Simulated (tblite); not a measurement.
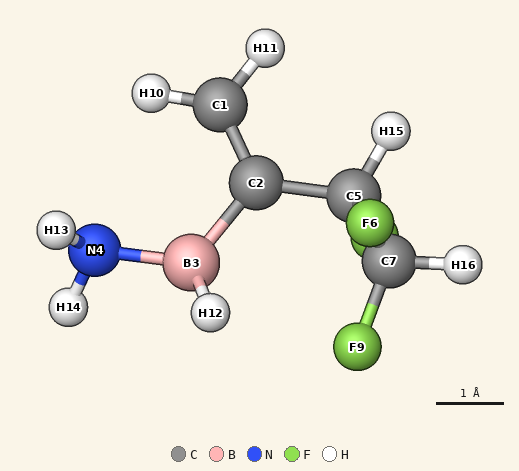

Fig. 1: The starting structure (ball-and-stick view, seen on its broad side; atoms are numbered from 1 in the order of the input). Bond lengths as drawn: B–C 1.57 Å, B–H 1.18 Å, B–N 1.50 Å, C–C 1.34 to 1.49 Å, C–F 1.39 to 1.40 Å, C–H 1.06 to 1.13 Å and H–N 1.02 to 1.06 Å.

C4H7BF3N: geometry relaxation (part 1 of 2)

The run: geometry relaxation of C4H7BF3N. Method and program: GFN2-xTB geometry optimisation, gas phase (tblite 0.8.0).

It belongs to a series of runs on one base structure; here: H on C replaced by CHF2.

Log
```
step      E/eV     max force
  0    -827.86224    2.178
  1    -828.16560    1.433
  2    -828.27956    0.935
  3    -828.34052    0.696
  4    -828.37059    0.380
  5    -828.38551    0.344
  6    -828.40113    0.393
  7    -828.41965    0.482
  8    -828.44497    0.651
  9    -828.48703    0.789
 10    -828.55290    1.154
 11    -828.65391    1.418
 12    -828.81423    1.116
 13    -828.95103    0.885
 14    -828.98766    2.556
 15    -828.90852    2.658
 16    -829.13283    0.649
 17    -829.17288    0.577
 18    -829.23437    0.465
 19    -829.25172    0.401
 20    -829.27757    0.386
 21    -829.29718    0.364
 22    -829.31962    0.320
 23    -829.33700    0.322
 24    -829.35136    0.321
 25    -829.36254    0.300
 26    -829.37194    0.272
 27    -829.37980    0.271
 28    -829.38557    0.294
 29    -829.39054    0.223
 30    -829.39577    0.173
 31    -829.40217    0.169
 32    -829.40671    0.144
 33    -829.41098    0.149
 34    -829.41374    0.109
 35    -829.41633    0.093
 36    -829.41824    0.123
 37    -829.41998    0.122
 38    -829.42152    0.092
 39    -829.42292    0.077
 40    -829.42397    0.066
 41    -829.42484    0.072
 42    -829.42580    0.068
 43    -829.42698    0.073
 44    -829.42813    0.070
 45    -829.42907    0.066
 46    -829.42996    0.085
 47    -829.43111    0.099
 48    -829.43273    0.101
 49    -829.43488    0.141
 50    -829.43735    0.134
 51    -829.44013    0.174
 52    -829.44302    0.115
 53    -829.44605    0.137
 54    -829.44848    0.154
 55    -829.45113    0.270
 56    -829.45339    0.143
 57    -829.45577    0.096
 58    -829.45780    0.111
 59    -829.46072    0.190
 60    -829.46371    0.220
 61    -829.46432    0.343
 62    -829.46953    0.127
 63    -829.47127    0.075
 64    -829.47289    0.075
 65    -829.47360    0.111
 66    -829.47483    0.112
 67    -829.47594    0.089
 68    -829.47697    0.084
 69    -829.47791    0.076
 70    -829.47893    0.085
 71    -829.47997    0.089
 72    -829.48078    0.054
 73    -829.48121    0.043
 74    -829.48143    0.048
 75    -829.48162    0.048
 76    -829.48186    0.042
 77    -829.48205    0.037
 78    -829.48214    0.031
 79    -829.48222    0.020
 80    -829.48230    0.025
 81    -829.48236    0.018
 82    -829.48241    0.018
 83    -829.48245    0.016
 84    -829.48250    0.016
 85    -829.48258    0.020
 86    -829.48268    0.022
 87    -829.48278    0.029
 88    -829.48288    0.033
 89    -829.48300    0.032
 90    -829.48314    0.034
 91    -829.48331    0.033
 92    -829.48349    0.039
 93    -829.48369    0.041
 94    -829.48394    0.035
 95    -829.48423    0.037
 96    -829.48451    0.035
 97    -829.48473    0.046
 98    -829.48492    0.039
 99    -829.48511    0.074
100    -829.48541    0.037
101    -829.48595    0.048
102    -829.48633    0.075
103    -829.48671    0.050
104    -829.48711    0.069
105    -829.48752    0.053
106    -829.48784    0.039
107    -829.48804    0.060
108    -829.48835    0.044
109    -829.48871    0.042
110    -829.48912    0.031
111    -829.48944    0.039
112    -829.48972    0.044
113    -829.48998    0.049
114    -829.49028    0.051
115    -829.49069    0.046
116    -829.49118    0.060
117    -829.49166    0.056
118    -829.49201    0.038
119    -829.49222    0.032
120    -829.49239    0.032
121    -829.49253    0.022
122    -829.49265    0.026
123    -829.49273    0.030
124    -829.49279    0.025
125    -829.49286    0.022
126    -829.49293    0.020
127    -829.49298    0.021
128    -829.49301    0.015
129    -829.49303    0.013
130    -829.49306    0.011
131    -829.49310    0.011
132    -829.49315    0.016
133    -829.49322    0.019
134    -829.49331    0.019
135    -829.49338    0.015
136    -829.49341    0.012
137    -829.49342    0.012
138    -829.49344    0.010
139    -829.49346    0.008
```

Trajectory as extended XYZ (Å, eV, eV/Å), 14 of the 140 frames kept, from step=0 to step=139
```
16
Properties=species:S:1:pos:R:3:forces:R:3 step=0 energy=-827.86224
C     0.6065    1.6462    0.4259   -1.8560   0.5320  -0.3870
C     0.1496    0.5038   -0.1067    1.4220   0.0150   1.3110
B     1.1464   -0.7120   -0.1525    1.6330   0.5670  -0.9700
N     2.4779   -0.5826    0.5316   -0.7600  -1.0160   0.6150
C    -1.2447    0.3521   -0.6108    0.7480   1.7980  -0.6540
F    -1.1563    0.0229   -1.9577   -0.4760  -0.2210   0.2080
C    -2.0217   -0.6723    0.1339   -1.4490  -1.5700   0.4220
F    -2.1411   -0.3860    1.4942    0.4370  -0.4450  -1.5550
F    -1.5166   -1.9652   -0.0316   -0.4050   1.4690   0.6300
H     1.5850    1.7879    0.8127    0.3300  -0.1970   0.0940
H    -0.0856    2.5093    0.4742    0.6190  -0.3300  -0.0230
H     1.0751   -1.4115   -1.1030   -0.3190  -0.4970   0.4050
H     3.2438   -0.2513   -0.0598   -0.4940  -0.4300   0.4060
H     2.7361   -1.4791    1.0273   -0.0810   1.2940  -1.0600
H    -1.8026    1.3361   -0.5959    0.3010  -0.6960   0.1320
H    -3.0594   -0.6893   -0.2933    0.3520  -0.2740   0.4270
16
Properties=species:S:1:pos:R:3:forces:R:3 step=11 energy=-828.65391
C     0.5495    1.7065    0.4302    0.3740  -0.1670  -0.1880
C     0.2662    0.5883   -0.2484   -0.2890  -0.6530   0.5870
B     1.2466   -0.6744   -0.3068   -0.5710   0.0760  -0.1210
N     2.4309   -0.6522    0.4498    0.7080   0.3680  -0.7720
C    -1.1925    0.3758   -0.6717    0.4010  -0.0780   0.2610
F    -1.2397    0.0057   -2.0014   -0.2930   0.2430   0.1660
C    -2.0413   -0.7128    0.1206    0.7350   1.0260  -0.6460
F    -2.1303   -0.3251    1.4149    0.0880  -0.2760  -0.0600
F    -1.4960   -1.9360    0.0477    0.0940  -0.0030   0.3480
H     1.5267    1.8284    0.8731    0.0600  -0.0320  -0.2020
H    -0.0812    2.5742    0.5680   -0.3080  -0.2990  -0.0400
H     0.9288   -1.7052   -0.8350   -0.1550   0.5120   0.4530
H     3.2367   -0.0528    0.2260   -0.9360  -0.2610   0.7510
H     2.7124   -1.5733    0.7201    0.6110  -0.2980  -0.0440
H    -1.6667    1.3580   -0.5094   -0.4720  -0.3070  -0.4380
H    -3.0576   -0.7961   -0.2891   -0.0470   0.1480  -0.0530
16
Properties=species:S:1:pos:R:3:forces:R:3 step=21 energy=-829.29718
C     0.5626    1.6715    0.4377    0.0660   0.0160  -0.2020
C     0.2653    0.5445   -0.2050   -0.1850  -0.1310   0.0370
B     1.2131   -0.7253   -0.2747   -0.2360   0.0080   0.1520
N     2.4963   -0.7342    0.2332   -0.1250  -0.0950   0.1240
C    -1.1727    0.3976   -0.6817    0.0570  -0.0630   0.0470
F    -1.2589    0.0602   -2.0197    0.1100  -0.0180   0.1140
C    -1.9876   -0.6633    0.1003    0.1890   0.2720  -0.1500
F    -2.0875   -0.2674    1.3945   -0.1460  -0.0290  -0.1230
F    -1.4277   -1.8876    0.1262   -0.2600   0.0630   0.0190
H     1.5561    1.8437    0.8186   -0.0960   0.0310   0.0610
H    -0.1542    2.4719    0.5655    0.1060  -0.0140   0.0490
H     0.7601   -1.7491   -0.6056    0.1630  -0.0130  -0.1770
H     3.0096    0.0554    0.5810   -0.0360   0.1590   0.0290
H     2.9528   -1.6054    0.4450    0.1470   0.0400  -0.2140
H    -1.7399    1.3422   -0.5779    0.1720  -0.1140   0.0050
H    -2.9950   -0.7457   -0.3488    0.0720  -0.1130   0.2290
16
Properties=species:S:1:pos:R:3:forces:R:3 step=32 energy=-829.40671
C     0.5803    1.6475    0.4352    0.0150   0.0340  -0.0480
C     0.2509    0.4821   -0.1175   -0.0740   0.0620   0.0510
B     1.1859   -0.7874   -0.2220   -0.0190   0.0950  -0.1070
N     2.4689   -0.7299    0.2719   -0.0740   0.0660  -0.0220
C    -1.1562    0.3740   -0.6596   -0.0710  -0.0310  -0.0250
F    -1.1615    0.0199   -1.9919    0.0110  -0.0960  -0.0310
C    -2.0264   -0.6395    0.1041   -0.0630  -0.0230   0.0860
F    -2.1448   -0.2161    1.3871   -0.0740   0.0380   0.0310
F    -1.5071   -1.8813    0.1721   -0.0300   0.0590  -0.0320
H     1.5604    1.8390    0.8375   -0.0030  -0.0710   0.0500
H    -0.1081    2.4802    0.5015    0.0340  -0.0550  -0.0200
H     0.8190   -1.7754   -0.7222    0.0110  -0.0080  -0.0510
H     2.8573    0.0937    0.6994    0.0940  -0.0730   0.0340
H     3.1001   -1.5084    0.2248    0.1220   0.0040   0.0560
H    -1.6840    1.3404   -0.6107    0.0190  -0.0390   0.0450
H    -3.0422   -0.7299   -0.3211    0.1040   0.0370  -0.0170
16
Properties=species:S:1:pos:R:3:forces:R:3 step=43 energy=-829.42698
C     0.5887    1.6354    0.4352   -0.0160  -0.0260   0.0210
C     0.2439    0.4710   -0.1075    0.0030  -0.0660   0.0310
B     1.2102   -0.7715   -0.2500   -0.0040  -0.0050  -0.0690
N     2.4874   -0.7136    0.2652   -0.0470  -0.0330  -0.0060
C    -1.1630    0.3534   -0.6479    0.0380   0.0250  -0.0330
F    -1.1678   -0.0613   -1.9636    0.0050  -0.0180  -0.0430
C    -2.0602   -0.6259    0.1278    0.0460   0.0460  -0.0010
F    -2.2215   -0.1867    1.3984   -0.0090   0.0490   0.0410
F    -1.5465   -1.8662    0.2160    0.0000  -0.0280   0.0350
H     1.5616    1.7886    0.8691    0.0100   0.0250  -0.0280
H    -0.0787    2.4821    0.4811   -0.0360   0.0200   0.0450
H     0.8701   -1.7325   -0.8211    0.0200  -0.0030  -0.0060
H     2.8531    0.0799    0.7632    0.0340   0.0050   0.0280
H     3.1482   -1.4685    0.1939   -0.0140   0.0140   0.0020
H    -1.6769    1.3248   -0.6346   -0.0220   0.0520  -0.0010
H    -3.0562   -0.7000   -0.3366   -0.0080  -0.0570  -0.0170
16
Properties=species:S:1:pos:R:3:forces:R:3 step=53 energy=-829.44605
C     0.5690    1.5990    0.4659   -0.0110  -0.0280   0.0190
C     0.2441    0.4569   -0.1327    0.0090  -0.0470   0.0210
B     1.2471   -0.7495   -0.3318    0.0480   0.0160  -0.0430
N     2.4927   -0.7165    0.2618    0.0010  -0.0770  -0.0120
C    -1.1668    0.3372   -0.6621    0.0510  -0.0230  -0.0900
F    -1.1834   -0.1480   -1.9523    0.0420  -0.0680  -0.1110
C    -2.0774   -0.5866    0.1619    0.0780   0.0480  -0.0180
F    -2.3233   -0.0178    1.3653   -0.0610   0.0090   0.0290
F    -1.5238   -1.7889    0.4143    0.0260   0.0090   0.0300
H     1.5592    1.7645    0.8497    0.0240   0.0150   0.0740
H    -0.1279    2.4099    0.6075   -0.0260   0.0560  -0.0390
H     0.9743   -1.6722   -0.9984   -0.0330   0.0620   0.0030
H     2.8342    0.0064    0.8731   -0.0900   0.0650  -0.0200
H     3.1719   -1.4483    0.1399   -0.0250  -0.0490  -0.0060
H    -1.6611    1.3171   -0.7184   -0.0340   0.0380   0.1030
H    -3.0363   -0.7541   -0.3552   -0.0010  -0.0270   0.0610
16
Properties=species:S:1:pos:R:3:forces:R:3 step=64 energy=-829.47289
C     0.5344    1.5441    0.5260    0.0160   0.0330   0.0020
C     0.2661    0.4476   -0.1780   -0.0420   0.0440   0.0240
B     1.3019   -0.7038   -0.4835    0.0090  -0.0030   0.0560
N     2.4745   -0.7617    0.2386    0.0340   0.0100   0.0110
C    -1.1452    0.3027   -0.7001   -0.0520   0.0240  -0.0410
F    -1.1786   -0.2718   -1.9516   -0.0050  -0.0390  -0.0150
C    -2.0560   -0.5329    0.2152   -0.0220   0.0010   0.0180
F    -2.4645    0.2360    1.2551    0.0250  -0.0370   0.0190
F    -1.4400   -1.6056    0.7545    0.0320   0.0490  -0.0090
H     1.5138    1.7315    0.9314    0.0060  -0.0440   0.0250
H    -0.1985    2.3111    0.7311   -0.0190  -0.0160  -0.0430
H     1.0880   -1.5060   -1.3054    0.0010  -0.0150   0.0050
H     2.7199   -0.0975    0.9555   -0.0340  -0.0510  -0.0010
H     3.1729   -1.4771    0.1239   -0.0330   0.0170  -0.0420
H    -1.6410    1.2784   -0.8067    0.0100   0.0370  -0.0090
H    -2.9553   -0.8861   -0.3174    0.0740  -0.0100  -0.0030
16
Properties=species:S:1:pos:R:3:forces:R:3 step=75 energy=-829.48162
C     0.5179    1.5407    0.5374    0.0000   0.0070   0.0000
C     0.2617    0.4576   -0.1909    0.0030   0.0220   0.0010
B     1.2909   -0.6985   -0.4979   -0.0130   0.0100   0.0080
N     2.4546   -0.7796    0.2332    0.0130   0.0120   0.0180
C    -1.1449    0.3142   -0.7215    0.0050   0.0110  -0.0030
F    -1.1889   -0.2924   -1.9575    0.0030   0.0020   0.0000
C    -2.0231   -0.5164    0.2284   -0.0120  -0.0050  -0.0160
F    -2.4754    0.2712    1.2332    0.0060  -0.0050   0.0190
F    -1.3523   -1.5300    0.8162    0.0030   0.0180   0.0010
H     1.4832    1.7067    0.9831    0.0100  -0.0010  -0.0070
H    -0.2199    2.3070    0.7263    0.0100  -0.0030  -0.0040
H     1.0811   -1.4834   -1.3377    0.0090  -0.0010  -0.0110
H     2.6833   -0.1494    0.9839    0.0100  -0.0100   0.0080
H     3.1548   -1.4868    0.0926    0.0070  -0.0260  -0.0040
H    -1.6385    1.2887   -0.8444   -0.0210   0.0010  -0.0050
H    -2.8920   -0.9407   -0.2959   -0.0330  -0.0340  -0.0040
```

The GFN2-xTB geometry optimisation behind this (16 atoms in its input) took 1.1 s of wall time on one thread of Intel Xeon at 2.7 GHz, with a peak memory of 0.18 GiB. The host was shared with other jobs.
